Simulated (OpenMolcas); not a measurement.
**triplet SiH4O, step by step**

We compute a single-point energy (UHF/STO-3G), then the energy (CASSCF(2,2)/STO-3G), then the energy (CASPT2(2,2)/STO-3G), then the energy (SC-NEVPT2(2,2)/STO-3G), then a single-point energy (MRCI(2,2)/STO-3G) of triplet SiH4O. 

The calculation is run with OpenMolcas 26.06.

## 1. The molecule

SiH4O has 6 atoms, charge 0, and is taken as a triplet. SMILES of the parent species: `[H][Si]([H])([H])O`. The coordinates come from a GFN2-xTB relaxation. That shape belongs to the parent species and isn't relaxed for this state.

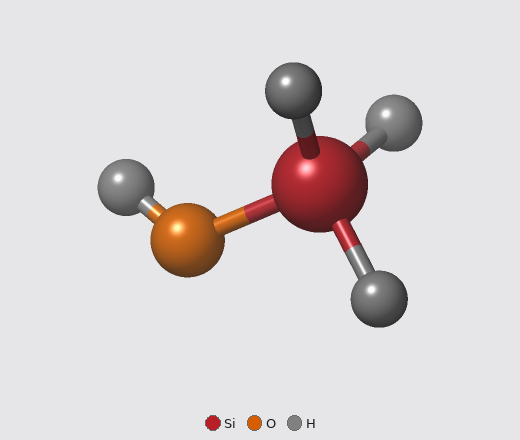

Viewed from a chosen angle; silicon red, oxygen orange, hydrogen grey.

## 2. The energy at UHF/STO-3G (run 1)

Contents of step1.input:

```
* H4OSi Hartree-Fock

&GATEWAY
  BasLib=$CurrDir
  BasisSet
  Si.STO-3G....
  Si1 -0.059940 -0.114970 -0.407910 angstrom
  End of Basis
  BasisSet
  O.STO-3G....
  O2 -0.059540 -0.091910 1.217130 angstrom
  End of Basis
  BasisSet
  H.STO-3G....
  H3 0.327320 0.620940 1.717260 angstrom
  H4 1.313150 -0.112770 -0.916850 angstrom
  H5 -0.760380 1.058380 -0.933190 angstrom
  H6 -0.760600 -1.359670 -0.676430 angstrom
  End of Basis

&SEWARD

&SCF
  UHF
  Spin=3
  Scramble=0.25
  PrOrbitals=1 1
```

The basis set STO-3G is read from a file made from the Basis Set Exchange's data (not shown).

Command:

```sh
$ export MOLCAS_MEM=1860
$ pymolcas step1.input > step1.log
```

Standard output:

```text
--- Start Module: gateway ---
[...]
--- Stop Module: gateway /rc=_RC_ALL_IS_WELL_ ---
--- Start Module: seward ---
[...]
      Basis functions           18
--- Stop Module: seward /rc=_RC_ALL_IS_WELL_ ---
--- Start Module: scf ---
[...]
       Convergence after  19 Iterations
[...]
::    Total SCF energy                               -361.4239966585
[...]
      Total spin, S                                     1.0013976539
[...]
      Total electronic charge=   26.000000
      Total            charge=   -0.000000
[...]
      Dipole Moment (debye):
      Origin of the operator (angstrom)=   -0.0523   -0.0933    0.1508
                   X=  2.4586E-01               Y=  4.6901E-01               Z=  1.3866E+00           Total=  1.4843E+00
      Quadrupole Moment (debye*angstrom):
[...]
--- Stop Module: scf /rc=_RC_ALL_IS_WELL_ ---
[...]
```

Wall time 1.4 s (1 thread of Intel Xeon 6975P-C (Granite Rapids), shared host); peak memory 0.36 GiB.

## 3. The energy at CASSCF(2,2)/STO-3G (run 2)

Contents of step2.inp:

```
&GATEWAY
 BASLIB=$CurrDir
 BASISSET
 Si.STO-3G....
 Si1 -0.059940 -0.114970 -0.407910 angstrom
 End of Basis
 BASISSET
 O.STO-3G....
 O2 -0.059540 -0.091910 1.217130 angstrom
 End of Basis
 BASISSET
 H.STO-3G....
 H3 0.327320 0.620940 1.717260 angstrom
 H4 1.313150 -0.112770 -0.916850 angstrom
 H5 -0.760380 1.058380 -0.933190 angstrom
 H6 -0.760600 -1.359670 -0.676430 angstrom
 End of Basis

&SEWARD

&RASSCF
 FILEORB=$CurrDir/step1.UnaOrb
 SPIN=3
 NACTEL=2 0 0
 INACTIVE=12
 RAS2=2
 ORBLISTING=Nothing
 ORBAPPEAR=Compact
```

The basis set STO-3G is read from a file made from the Basis Set Exchange's data (not shown).

Command:

```sh
$ export MOLCAS_MEM=1860
$ pymolcas step2.inp > step2.log
```

Standard output:

```text
--- Start Module: gateway ---
[...]
--- Stop Module: gateway /rc=_RC_ALL_IS_WELL_ ---
--- Start Module: seward ---
[...]
      Basis functions           18
--- Stop Module: seward /rc=_RC_ALL_IS_WELL_ ---
--- Start Module: rasscf ---
[...]
      Number of active orbitals                  2
[...]
      Spin quantum number                      1.0
[...]
      Active orbitals                            2
[...]
      Number of CSFs                             1
[...]
      Number of root(s) required                 1
[...]
      Convergence after  7 iterations
[...]
      printout of CI-coefficients larger than  0.05 for root  1
      energy=    -361.422806
      conf/sym  11     Coeff  Weight
             1  uu   1.00000 1.00000
      Natural orbitals and occupation numbers for root  1
      sym 1:   1.000000   1.000000
      ************************************************************************************************************************
      *                                                    Final results                                                     *
[...]
::    RASSCF root number  1 Total energy:   -361.42280647
[...]
      Total electronic charge=   26.000000
      Total            charge=   -0.000000
[...]
      Dipole Moment (debye):
      Origin of the operator (angstrom)=   -0.0523   -0.0933    0.1508
                   X=  2.5079E-01               Y=  4.7718E-01               Z=  1.3874E+00           Total=  1.4884E+00
      Quadrupole Moment (debye*angstrom):
[...]
--- Stop Module: rasscf /rc=_RC_ALL_IS_WELL_ ---
[...]
```

Wall time 1.3 s (1 thread of Intel Xeon 6975P-C (Granite Rapids), shared host); peak memory 0.37 GiB.

## 4. The energy at CASPT2(2,2)/STO-3G (run 3)

Contents of step3.input:

```
* H4OSi CASPT2
>>> EXPORT MOLCAS_PRINT=2
&GATEWAY
BasLib
$CurrDir
BasisSet
Si.STO-3G....
Si1 -0.059940 -0.114970 -0.407910 angstrom
End of Basis
BasisSet
O.STO-3G....
O2 -0.059540 -0.091910 1.217130 angstrom
End of Basis
BasisSet
H.STO-3G....
H3 0.327320 0.620940 1.717260 angstrom
H4 1.313150 -0.112770 -0.916850 angstrom
H5 -0.760380 1.058380 -0.933190 angstrom
H6 -0.760600 -1.359670 -0.676430 angstrom
End of Basis
&SEWARD
&RASSCF
FileOrb
$CurrDir/step2.RasOrb
Spin
3
Nactel
2 0 0
Inactive
12
Ras2
2
OrbListing
Nothing
OrbAppear
Compact
&CASPT2
Imaginary
0.1
Frozen
6
```

The basis set STO-3G is read from a file made from the Basis Set Exchange's data (not shown).

Command:

```sh
$ export MOLCAS_MEM=1860
$ pymolcas step3.input > step3.log
```

Standard output:

```text
--- Start Module: gateway ---
[...]
--- Stop Module: gateway /rc=_RC_ALL_IS_WELL_ ---
[...]
      Basis functions           18
[...]
--- Start Module: rasscf ---
[...]
      Number of active orbitals                  2
[...]
      Spin quantum number                      1.0
[...]
      Active orbitals                            2
[...]
      Number of CSFs                             1
[...]
      Number of root(s) required                 1
[...]
      Convergence after  4 iterations
[...]
      printout of CI-coefficients larger than  0.05 for root  1
      energy=    -361.422806
      conf/sym  11     Coeff  Weight
             1  uu   1.00000 1.00000
      Natural orbitals and occupation numbers for root  1
      sym 1:   1.000000   1.000000
      ************************************************************************************************************************
      *                                                    Final results                                                     *
[...]
::    RASSCF root number  1 Total energy:   -361.42280647
[...]
      Total electronic charge=   26.000000
      Total            charge=   -0.000000
[...]
      Dipole Moment (debye):
      Origin of the operator (angstrom)=   -0.0523   -0.0933    0.1508
                   X=  2.5079E-01               Y=  4.7718E-01               Z=  1.3873E+00           Total=  1.4883E+00
      Quadrupole Moment (debye*angstrom):
[...]
--- Stop Module: rasscf /rc=_RC_ALL_IS_WELL_ ---
--- Start Module: caspt2 ---
[...]
 ###    WARNING: User changed nr of frozen orbitals.                         ###
 ###############################################################################
[...]
      E2 (Variational):          -0.0580071879
      Total energy:            -361.4808136596
[...]
      Reference weight:           0.97316
[...]
::    CASPT2 Root  1     Total energy:   -361.48081366
[...]
--- Stop Module: caspt2 /rc=_RC_ALL_IS_WELL_ ---
[...]
```

Wall time 1.3 s (1 thread of Intel Xeon 6975P-C (Granite Rapids), shared host); peak memory 0.37 GiB.

## 5. A single-point energy at SC-NEVPT2(2,2)/STO-3G (run 4)

Contents of step4.inp:

```
* H4OSi NEVPT2

&gateway
  baslib
  $CurrDir
  basisset
  Si.STO-3G....
  Si1 -0.059940 -0.114970 -0.407910 angstrom
  End of Basis
  basisset
  O.STO-3G....
  O2 -0.059540 -0.091910 1.217130 angstrom
  End of Basis
  basisset
  H.STO-3G....
  H3 0.327320 0.620940 1.717260 angstrom
  H4 1.313150 -0.112770 -0.916850 angstrom
  H5 -0.760380 1.058380 -0.933190 angstrom
  H6 -0.760600 -1.359670 -0.676430 angstrom
  End of Basis

&seward

&rasscf
  fileorb
  $CurrDir/step2.RasOrb
  spin
  3
  nactel
  2 0 0
  inactive
  12
  ras2
  2
  orblisting
  Nothing
  orbappear
  Compact

&caspt2
  sc-nevpt2
  frozen
  6
```

The basis set STO-3G is read from a file made from the Basis Set Exchange's data (not shown).

Command:

```sh
$ export MOLCAS_MEM=1860
$ pymolcas step4.inp > step4.log
```

Standard output:

```text
--- Start Module: gateway ---

                                              &GATEWAY

                       available to each process: 1.9 GB of memory, 1 thread

 Basis Set     1 Label: SI.STO-3G....
 Basis set is read from library:.
 basistype.tbl is not found

 Basis Set     2 Label: O.STO-3G....
 Basis set is read from library:.
 basistype.tbl is not found

 Basis Set     3 Label: H.STO-3G....
 Basis set is read from library:.
 basistype.tbl is not found

++    Symmetry information:
      ---------------------

                    Character Table for C1

                             E
                    a        1  x, y, xy, Rz, z, xz, Ry, yz, Rx, I
--

++    Basis set information:
      ----------------------

      Basis set label: SI.STO-3G.........

[... 203 lines left out ...]
                                         RASSCF iterations: Energy and convergence statistics
[... 19 lines left out ...]
      printout of CI-coefficients larger than  0.05 for root  1
[... 4 lines left out ...]
      Natural orbitals and occupation numbers for root  1
[... 10 lines left out ...]
      RASSCF energy for state  1                   -361.42280647
[... 13 lines left out ...]
      Von Neumann Entropy (Root   1) =  1.00000
[... 57 lines left out ...]
      Spin density orbitals for root   1 are written to the SPDORB.1 file
[... 74 lines left out ...]
 Compute H0 matrices for state    1
[... 4 lines left out ...]
********************************************************************************
  NEVPT2 EQUATION SOLUTION
--------------------------------------------------------------------------------
 ###############################################################################
 ###    Location: AixRd                                                      ###
 ###    File: LUCIEX                                                         ###
 ###    Premature abort while reading buffer from disk                       ###
 ###    End of file reached                                                  ###
 ###############################################################################

--- Stop Module: caspt2 /rc=-6 ---

.########################.
.# Non-zero return code #.
.########################.

    Timing: Wall=1.11 User=0.74 System=0.29
```

Wall time 1.3 s (1 thread of Intel Xeon 6975P-C (Granite Rapids), shared host); peak memory 0.37 GiB.

The program stopped with an error.

## 6. The energy at MRCI(2,2)/STO-3G (run 5)

Contents of step5.inp:

```
* H4OSi MRCI

&GATEWAY
  BasLib=$CurrDir
  BasisSet
  Si.STO-3G....
  Si1 -0.059940 -0.114970 -0.407910 angstrom
  End of Basis
  BasisSet
  O.STO-3G....
  O2 -0.059540 -0.091910 1.217130 angstrom
  End of Basis
  BasisSet
  H.STO-3G....
  H3 0.327320 0.620940 1.717260 angstrom
  H4 1.313150 -0.112770 -0.916850 angstrom
  H5 -0.760380 1.058380 -0.933190 angstrom
  H6 -0.760600 -1.359670 -0.676430 angstrom
  End of Basis

&SEWARD

&RASSCF
  FileOrb=$CurrDir/step2.RasOrb
  Spin=3
  Nactel=2 0 0
  Inactive=12
  Ras2=2
  OrbListing=Nothing
  OrbAppear=Compact

&MOTRA
  LumOrb
  Frozen=6

&GUGA
  Electrons=14
  Spin=3
  Inactive=6
  Active=2
  CIAll=1

&MRCI
  SDCI
```

The basis set STO-3G is read from a file made from the Basis Set Exchange's data (not shown).

Command:

```sh
$ export MOLCAS_MEM=1860
$ pymolcas step5.inp > step5.log
```

Standard output:

```text
--- Start Module: gateway ---
[...]
--- Stop Module: gateway /rc=_RC_ALL_IS_WELL_ ---
[...]
      Basis functions           18
[...]
      Number of active orbitals                  2
[...]
      Spin quantum number                      1.0
[...]
      Active orbitals                            2
[...]
      Number of CSFs                             1
[...]
      Number of root(s) required                 1
[...]
      Convergence after  4 iterations
[...]
      printout of CI-coefficients larger than  0.05 for root  1
      energy=    -361.422806
      conf/sym  11     Coeff  Weight
             1  uu   1.00000 1.00000
      Natural orbitals and occupation numbers for root  1
      sym 1:   1.000000   1.000000
      ************************************************************************************************************************
      *                                                    Final results                                                     *
[...]
::    RASSCF root number  1 Total energy:   -361.42280647
[...]
      Dipole Moment (debye):
      Origin of the operator (angstrom)=   -0.0523   -0.0933    0.1508
                   X=  2.5079E-01               Y=  4.7718E-01               Z=  1.3873E+00           Total=  1.4883E+00
      Quadrupole Moment (debye*angstrom):
[...]
      *** WARNING: Default frozen orbitals is overwritten by user input.
      *** Default values:   3
[...]
--- Start Module: guga ---
[...]
--- Stop Module: guga /rc=_RC_ALL_IS_WELL_ ---
--- Start Module: mrci ---
[...]
       (But an ACPF correction will be computed)
       USE THE DEFAULT ACPF G-VALUE GFAC=  0.14285714285714285
[...]
                      CI ENERGY:  -361.50569519
[...]
                ACPF CORRECTION:    -0.00438368
[...]
      Total electronic charge=   26.000000
      Total            charge=   -0.000000
[...]
     ACPF CORRECTION:     -0.00438368
[...]
  CI State   1     Total energy:   -361.50569519     QDav:     -0.00515977     QACPF:     -0.00438368
[...]
--- Stop Module: mrci /rc=_RC_ALL_IS_WELL_ ---
[...]
```

It took 1.4 s on 1 thread of Intel Xeon 6975P-C (Granite Rapids), shared host; peak memory 0.37 GiB.

## 7. Outcome

| quantity | value |
| --- | --- |
| run 1, UHF/STO-3G: total energy | -361.42400 Eh |
| run 1, UHF/STO-3G: dipole moment | 1.48 D |
| run 1, UHF/STO-3G: ⟨S²⟩ | 2.004 |
| run 2, CASSCF(2,2)/STO-3G: total energy | -361.42281 Eh |
| run 2, CASSCF(2,2)/STO-3G: dipole moment (CASSCF density) | 1.49 D |
| run 3, CASPT2(2,2)/STO-3G: total energy | -361.48081 Eh |
| run 3, CASPT2(2,2)/STO-3G: dipole moment (CASSCF density) | 1.49 D |
| run 5, MRCI(2,2)/STO-3G: total energy | -361.50570 Eh |
| run 5, MRCI(2,2)/STO-3G: dipole moment (CASSCF density) | 1.49 D |
| run 4, SC-NEVPT2(2,2)/STO-3G | no result (crashed) |

In words: Mulliken charges (run 1, UHF/STO-3G) run from -0.18 on H6 to +0.52 on Si1; they depend strongly on the basis. Mulliken charges (run 2, CASSCF(2,2)/STO-3G) run from -0.18 on H6 to +0.52 on Si1; they depend strongly on the basis. Mulliken charges (run 3, CASPT2(2,2)/STO-3G) of the CASSCF density run from -0.18 on H6 to +0.52 on Si1. 1 of the 5 runs did not end normally.
